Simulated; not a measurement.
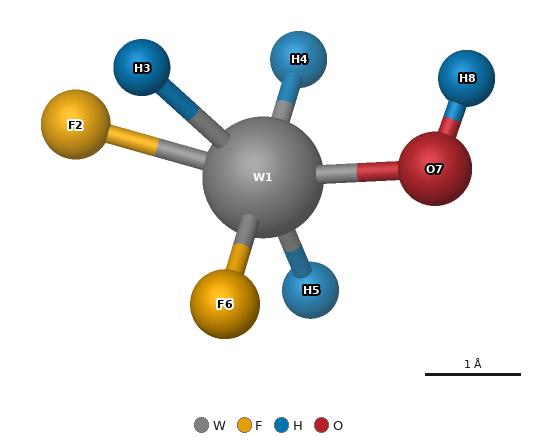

Fig. 1: The starting structure (ball-and-stick view, seen on its broad side; atoms are numbered from 1 in the order of the input). Sticks mark near contacts.

## WH$_{4}$OF$_{2}$: geometry relaxation (part 1 of 2)

The run: geometry relaxation of WH$_{4}$OF$_{2}$. Method and program: RHF/def2-SVP.

The input holds or restrains some coordinates. It belongs to a series of runs on one base structure; here: pulled along the bonds that form and break, towards end B. Figures and captions count atoms from 1; the log counts them from 0 in places.

The program's output:
```
The last accepted step is kept in [file] (removed where the run ends without a failure and the disk answers)
Engine: dft, aarch64-unknown-linux-gnu
Functional definition: HF
  exchange = exact_x
  correlation = 0
994 factors; integrals over basis functions are off by at most 2.9e-4 eV
mean field evaluation 1: about -9297.1972 eV, gradient 6.4e1 eV
mean field evaluation 2: about -9297.3727 eV, gradient 6.4e1 eV
mean field evaluation 4: about -9306.7490 eV, gradient 5.4e0 eV
mean field evaluation 8: about -9307.0864 eV, gradient 1.5e0 eV
mean field evaluation 16: about -9307.2015 eV, gradient 4.0e-2 eV
mean field evaluation 32: about -9306.9563 eV, gradient 9.6e-1 eV
mean field evaluation 64: about -9305.8327 eV, gradient 1.1e0 eV
mean field evaluation 96: about -9306.2207 eV, gradient 1.0e0 eV
mean field evaluation 128: about -9300.8303 eV, gradient 1.3e1 eV
mean field -9307.20157921 eV, -342.0333493882 hartree, gradient 3.1e-5 eV, S^2 0.000000; 1 other end points of the search recorded, 0 dependent functions left out
the calculation of the forces begins
reference -9307.20157921 eV, -342.0333493882 hartree; 22, 22 occupied and 72, 72 virtual orbitals, 994 factors
relax step   1: F+E_penalty+E_count = -9307.20157921 eV  Δ(F+E_penalty+E_count) = +0.000e0 eV  max|allowed force component| = 6.077e0 eV/Å  E_restraint = 31.91468571 eV  max|allowed force component, restraints' pulls added| = 4.582e1 eV/Å  Δτ_max = 0.0000 Å  (219 SCF iters, accepted)
  distance F 1 - H 2 = 1.2774 Å
  distance W 0 - F 1 = 2.0500 Å
  distance W 0 - H 2 = 1.9200 Å
these checks for a lower state are left out or cut short: starts, cluster_reference, orbital_swaps, neighbouring_geometries, increment
994 factors; integrals over basis functions are off by at most 3.9e-4 eV
mean field -9308.21578388 eV, -342.0706207224 hartree, gradient 4.9e-5 eV, S^2 0.000000; 0 other end points of the search recorded, 0 dependent functions left out
[... from here on the field's lines of each further geometry are left out, up to the last ...]
relax step   2: F+E_penalty+E_count = -9308.21578388 eV  Δ(F+E_penalty+E_count) = -1.014e0 eV  max|allowed force component| = 5.219e0 eV/Å  E_restraint = 17.44505950 eV  max|allowed force component, restraints' pulls added| = 3.192e1 eV/Å  Δτ_max = 0.1941 Å  (86 SCF iters, accepted)
relax step   3: F+E_penalty+E_count = -9309.18483563 eV  Δ(F+E_penalty+E_count) = -9.691e-1 eV  max|allowed force component| = 5.974e0 eV/Å  E_restraint = 6.59968687 eV  max|allowed force component, restraints' pulls added| = 1.631e1 eV/Å  Δτ_max = 0.1949 Å  (87 SCF iters, accepted)
relax step   4: F+E_penalty+E_count = -9310.54852378 eV  Δ(F+E_penalty+E_count) = -1.364e0 eV  max|allowed force component| = 5.532e0 eV/Å  E_restraint = 0.75599374 eV  max|allowed force component, restraints' pulls added| = 6.772e0 eV/Å  Δτ_max = 0.1949 Å  (81 SCF iters, accepted)
relax step   5: F+E_penalty+E_count = -9311.79219191 eV  Δ(F+E_penalty+E_count) = -1.244e0 eV  max|allowed force component| = 1.104e0 eV/Å  E_restraint = 0.00208420 eV  max|allowed force component, restraints' pulls added| = 1.104e0 eV/Å  Δτ_max = 0.1946 Å  (81 SCF iters, accepted)
relax step   6: F+E_penalty+E_count = -9312.11670797 eV  Δ(F+E_penalty+E_count) = -3.245e-1 eV  max|allowed force component| = 6.880e-1 eV/Å  E_restraint = 0.02177412 eV  max|allowed force component, restraints' pulls added| = 1.492e0 eV/Å  Δτ_max = 0.1960 Å  (81 SCF iters, accepted)
relax step   7: F+E_penalty+E_count = -9312.23767061 eV  Δ(F+E_penalty+E_count) = -1.210e-1 eV  max|allowed force component| = 8.120e-1 eV/Å  E_restraint = 0.00623527 eV  max|allowed force component, restraints' pulls added| = 7.459e-1 eV/Å  Δτ_max = 0.1928 Å  (78 SCF iters, accepted)
relax step   8: F+E_penalty+E_count = -9312.32347314 eV  Δ(F+E_penalty+E_count) = -8.580e-2 eV  max|allowed force component| = 9.585e-1 eV/Å  E_restraint = 0.01614731 eV  max|allowed force component, restraints' pulls added| = 9.585e-1 eV/Å  Δτ_max = 0.1935 Å  (79 SCF iters, accepted)
relax step   9: F+E_penalty+E_count = -9312.36026557 eV  Δ(F+E_penalty+E_count) = -3.679e-2 eV  max|allowed force component| = 8.656e-1 eV/Å  E_restraint = 0.01468909 eV  max|allowed force component, restraints' pulls added| = 8.656e-1 eV/Å  Δτ_max = 0.0837 Å  (74 SCF iters, accepted)
relax step  10: F+E_penalty+E_count = -9312.35795821 eV  Δ(F+E_penalty+E_count) = +2.307e-3 eV  max|allowed force component| = 2.151e0 eV/Å  E_restraint = 0.02408493 eV  max|allowed force component, restraints' pulls added| = 2.857e0 eV/Å  Δτ_max = 0.1987 Å  (76 SCF iters, rejected (line search))
relax step  11: F+E_penalty+E_count = -9312.41223597 eV  Δ(F+E_penalty+E_count) = -5.197e-2 eV  max|allowed force component| = 7.934e-1 eV/Å  E_restraint = 0.00036219 eV  max|allowed force component, restraints' pulls added| = 7.719e-1 eV/Å  Δτ_max = 0.0968 Å  (63 SCF iters, accepted)
relax step  12: F+E_penalty+E_count = -9312.44975032 eV  Δ(F+E_penalty+E_count) = -3.751e-2 eV  max|allowed force component| = 1.070e0 eV/Å  E_restraint = 0.00133665 eV  max|allowed force component, restraints' pulls added| = 1.048e0 eV/Å  Δτ_max = 0.0979 Å  (77 SCF iters, accepted)
relax step  13: F+E_penalty+E_count = -9312.49638219 eV  Δ(F+E_penalty+E_count) = -4.663e-2 eV  max|allowed force component| = 1.120e0 eV/Å  E_restraint = 0.00266018 eV  max|allowed force component, restraints' pulls added| = 1.333e0 eV/Å  Δτ_max = 0.1462 Å  (63 SCF iters, accepted)
relax step  14: F+E_penalty+E_count = -9312.57347564 eV  Δ(F+E_penalty+E_count) = -7.709e-2 eV  max|allowed force component| = 4.434e-1 eV/Å  E_restraint = 0.00152031 eV  max|allowed force component, restraints' pulls added| = 3.316e-1 eV/Å  Δτ_max = 0.1996 Å  (63 SCF iters, accepted)
relax step  15: F+E_penalty+E_count = -9312.61145301 eV  Δ(F+E_penalty+E_count) = -3.798e-2 eV  max|allowed force component| = 3.595e-1 eV/Å  E_restraint = 0.00167502 eV  max|allowed force component, restraints' pulls added| = 2.016e-1 eV/Å  Δτ_max = 0.1843 Å  (63 SCF iters, accepted)
relax step  16: F+E_penalty+E_count = -9312.62850247 eV  Δ(F+E_penalty+E_count) = -1.705e-2 eV  max|allowed force component| = 3.061e-1 eV/Å  E_restraint = 0.00176457 eV  max|allowed force component, restraints' pulls added| = 9.866e-2 eV/Å  Δτ_max = 0.1491 Å  (63 SCF iters, accepted)
relax step  17: F+E_penalty+E_count = -9312.62415700 eV  Δ(F+E_penalty+E_count) = +4.345e-3 eV  max|allowed force component| = 5.286e-1 eV/Å  E_restraint = 0.00191136 eV  max|allowed force component, restraints' pulls added| = 3.774e-1 eV/Å  Δτ_max = 0.1936 Å  (63 SCF iters, rejected (line search))
relax step  18: F+E_penalty+E_count = -9312.63639715 eV  Δ(F+E_penalty+E_count) = -7.895e-3 eV  max|allowed force component| = 2.983e-1 eV/Å  E_restraint = 0.00144654 eV  max|allowed force component, restraints' pulls added| = 1.264e-1 eV/Å  Δτ_max = 0.0941 Å  (62 SCF iters, accepted)
relax step  19: F+E_penalty+E_count = -9312.64249671 eV  Δ(F+E_penalty+E_count) = -6.100e-3 eV  max|allowed force component| = 3.006e-1 eV/Å  E_restraint = 0.00324611 eV  max|allowed force component, restraints' pulls added| = 2.310e-1 eV/Å  Δτ_max = 0.0965 Å  (74 SCF iters, accepted)
relax step  20: F+E_penalty+E_count = -9312.64551642 eV  Δ(F+E_penalty+E_count) = -3.020e-3 eV  max|allowed force component| = 2.937e-1 eV/Å  E_restraint = 0.00225509 eV  max|allowed force component, restraints' pulls added| = 2.268e-1 eV/Å  Δτ_max = 0.0713 Å  (63 SCF iters, accepted)
the calculation of the forces begins
reference -9312.64856414 eV, -342.2335223922 hartree; 22, 22 occupied and 72, 72 virtual orbitals, 995 factors
relax step  21: F+E_penalty+E_count = -9312.64856414 eV  Δ(F+E_penalty+E_count) = -3.048e-3 eV  max|allowed force component| = 3.289e-1 eV/Å  E_restraint = 0.00219362 eV  max|allowed force component, restraints' pulls added| = 1.474e-1 eV/Å  Δτ_max = 0.1020 Å  (62 SCF iters, accepted)
  distance F 1 - H 2 = 0.9100 Å
  distance W 0 - F 1 = 3.0549 Å
  distance W 0 - H 2 = 2.9247 Å
995 factors; integrals over basis functions are off by at most 7.2e-4 eV
mean field evaluation 352: about -9307.9657 eV, gradient 1.2e1 eV
mean field evaluation 384: about -9310.4904 eV, gradient 3.3e1 eV
```

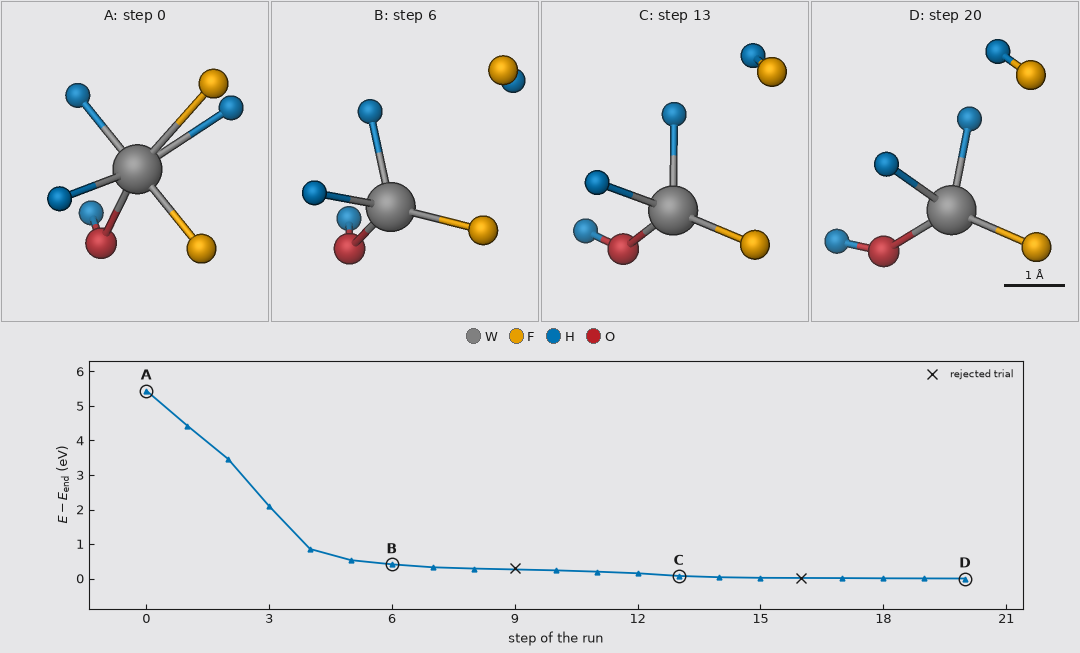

Fig. 2: Frames of the restrained relaxation (ball-and-stick view, seen at an oblique angle) above the curves, on which the letters mark them (the first geometry is step 0 here and step 1 in the log).

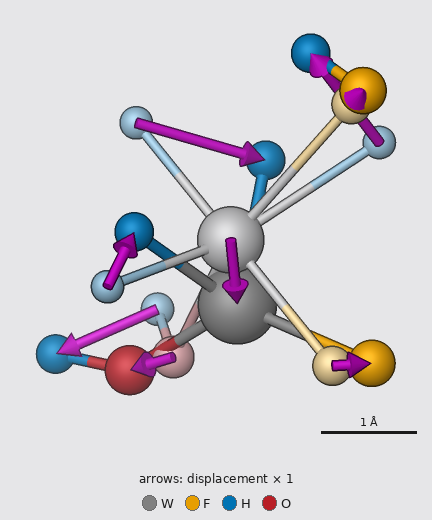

Fig. 3: Start (faint) and end (solid) with the displacements as pink arrows, at true length (ball-and-stick view, seen at an oblique angle). The two geometries are laid on each other by the best rigid fit. H3 moves most after the best rigid fit: 1.57 Å. By element the largest moves are H 1.57 Å, W 0.79 Å, O 0.56 Å, F 0.49 Å. Among the contacts that change: W1–F2 2.050 → 3.055 Å, W1–H3 1.920 → 2.925 Å, F2–H3 1.277 → 0.910 Å, W1–O7 1.940 → 1.840 Å. New bonds form: F2–H3 (1.28 → 0.91 Å). Bonds break: W1–F2 (2.05 → 3.05 Å), W1–H3 (1.92 → 2.92 Å). Among the angles that change: H4–W1–F6 180.0° → 112.9°, F6–W1–O7 90.0° → 136.8°, W1–O7–H8 109.5° → 144.4°. The energy falls by 5.447 eV in 20 geometry steps. Largest force component: 6.1 eV/Å at the start, 0.33 eV/Å at the end. The line search rejected the trial steps at points 9, 16 (counted from 0) and went back. (Atoms are counted from 1 in the order of the input.)

```
mean field -9312.64856414 eV, -342.2335223922 hartree, gradient 2.6e-5 eV, S^2 0.000000; 1 other end points of the search recorded, 0 dependent functions left out
the calculation of the forces begins
reference -9312.64856414 eV, -342.2335223922 hartree; 22, 22 occupied and 72, 72 virtual orbitals, 995 factors
Total energy: -9312.64856414 eV, -342.2335223922 hartree
Atom 0 at     0.012442    -0.372524    -0.670949 Å, force    -0.030913     0.089445    -0.126990 eV/Å
Atom 1 at     0.857681    -0.175827     2.258088 Å, force     0.080184     0.328893    -0.058879 eV/Å
Atom 2 at     0.999207     0.643328     1.887951 Å, force    -0.038310    -0.302675     0.199660 eV/Å
Atom 3 at     1.236458     0.689442    -0.163592 Å, force    -0.049567    -0.056412    -0.014524 eV/Å
Atom 4 at    -1.064890     0.553039     0.237471 Å, force     0.025784    -0.009407    -0.023935 eV/Å
Atom 5 at     0.132023    -2.040645     0.122398 Å, force     0.018012    -0.044697     0.009615 eV/Å
Atom 6 at    -0.269349     0.290393    -2.364507 Å, force    -0.012605     0.018319     0.029029 eV/Å
Atom 7 at    -0.436172     1.075195    -2.864459 Å, force     0.007416    -0.023465    -0.013974 eV/Å
Dipole moment:    -0.047509     0.473898    -0.657341 e Å
```

Trajectory as extended XYZ (Å, eV, eV/Å), 21 frames, from step=1 to step=21:
```
8
Properties=species:S:1:pos:R:3:forces:R:3 step=1 energy=-9307.20158
W     0.0000    0.0000    0.0000   -0.7269  -2.2642  -6.0774
F     0.9293    0.0000    1.8273    0.7096  -1.2863  -0.7239
H     1.7303    0.0000    0.8322   -0.9400   2.3185   1.4983
H     0.0000    1.7200    0.0000    0.0034   0.5850   0.1737
H    -1.7200    0.0000    0.0000    0.0006   2.1334   1.3263
F     0.0000   -1.8500    0.0000    0.3440  -2.0484   0.8064
O     0.0000    0.0000   -1.9400    2.3056   2.6871   2.4937
H     0.5278    0.7924   -2.2771   -1.6962  -2.1253   0.5030
8
Properties=species:S:1:pos:R:3:forces:R:3 step=2 energy=-9308.21578
W    -0.1338   -0.0104   -0.1402    0.9505  -0.8513  -2.2344
F     1.0025   -0.0064    1.8725    3.5742  -0.6378  -4.7743
H     1.7950    0.0120    0.9212   -3.5085   0.7652   5.2194
H    -0.0008    1.7225   -0.0001   -0.1290   0.4702   0.3223
H    -1.7256    0.0109    0.0061   -1.5543   1.3103   0.9133
F     0.0007   -1.8606    0.0026    0.5121  -2.1578   1.5314
O     0.0072    0.0082   -1.9441    1.2841   2.5316  -1.1591
H     0.5223    0.7863   -2.2758   -1.1291  -1.4303   0.1814
8
Properties=species:S:1:pos:R:3:forces:R:3 step=3 energy=-9309.18484
W    -0.2652   -0.0136   -0.2842    3.4862  -2.4586   3.5224
F     1.1239   -0.0052    1.8889    3.8671  -0.2327  -5.0664
H     1.8239    0.0093    1.0585   -3.6585   0.1933   5.4199
H    -0.0025    1.7251    0.0032   -0.4006  -0.1874   0.1194
H    -1.7468    0.0151    0.0098   -4.1576   1.1730   0.9870
F     0.0053   -1.8742    0.0178    0.2420  -0.2466   1.4137
O     0.0095    0.0231   -1.9736    0.9086   2.1958  -5.9739
H     0.5193    0.7829   -2.2780   -0.2872  -0.4369  -0.4221
8
Properties=species:S:1:pos:R:3:forces:R:3 step=4 energy=-9310.54852
W    -0.3718   -0.0739   -0.4138    2.3755  -2.2830   4.3024
F     1.2985   -0.0031    1.9247   -1.2684  -0.1486   1.5512
H     1.8617    0.0062    1.2496    1.3927   0.1293  -1.1679
H    -0.0179    1.7002    0.0008   -0.4836  -1.2774  -0.2355
H    -1.8512    0.0382    0.0279   -3.1380   1.0649   1.0316
F     0.0081   -1.8643    0.0506    0.0404   0.4775   0.9649
O     0.0047    0.0595   -2.0877    0.4279   1.2715  -5.5321
H     0.5353    0.7996   -2.3099    0.6535   0.7659  -0.9147
8
Properties=species:S:1:pos:R:3:forces:R:3 step=5 energy=-9311.79219
W    -0.3781   -0.1743   -0.4902   -0.1559  -0.5539   0.7416
F     1.3464    0.0068    2.0260    0.3186  -0.0602  -0.4806
H     1.9183    0.0026    1.3153   -0.2599   0.0712   0.6859
H    -0.0701    1.5258   -0.0303   -0.0986  -1.1038   0.0247
H    -1.9308    0.1331    0.0808   -0.0198   0.2899   0.0708
F     0.0332   -1.8780    0.1717    0.0497   0.4219   0.5447
O    -0.0410    0.1758   -2.2369    0.1688   0.8536  -1.0899
H     0.5895    0.8705   -2.3939   -0.0030   0.0812  -0.4972
8
Properties=species:S:1:pos:R:3:forces:R:3 step=6 energy=-9312.11671
W    -0.3780   -0.2314   -0.5442   -0.2132  -0.6677   0.5190
F     1.3022   -0.0195    2.0105    0.0902   0.0153  -0.0392
H     1.8877    0.0553    1.3251    0.0070   0.0435   0.2809
H    -0.0475    1.3456    0.0435    0.1221  -0.5123  -0.0105
H    -1.8872    0.2205    0.0917    0.1981  -0.0112  -0.2055
F     0.0748   -1.8568    0.2876   -0.1533   0.6880  -0.0815
O    -0.0693    0.2389   -2.3011    0.1244   0.4595  -0.0597
H     0.5847    0.9099   -2.4707   -0.1755  -0.0151  -0.4036
```

The run behind this (8 atoms in its input) took 45 s (wall time) on one thread of Arm Neoverse V2, with a peak memory of 0.2 GiB. The command was `dft run input.yaml --threads 1 --pin off --max-ram 2048MiB --backend cpu --events-out ev --progress --plain --runs-dir out`. The host was shared, so the time is rough. The program was a development build.
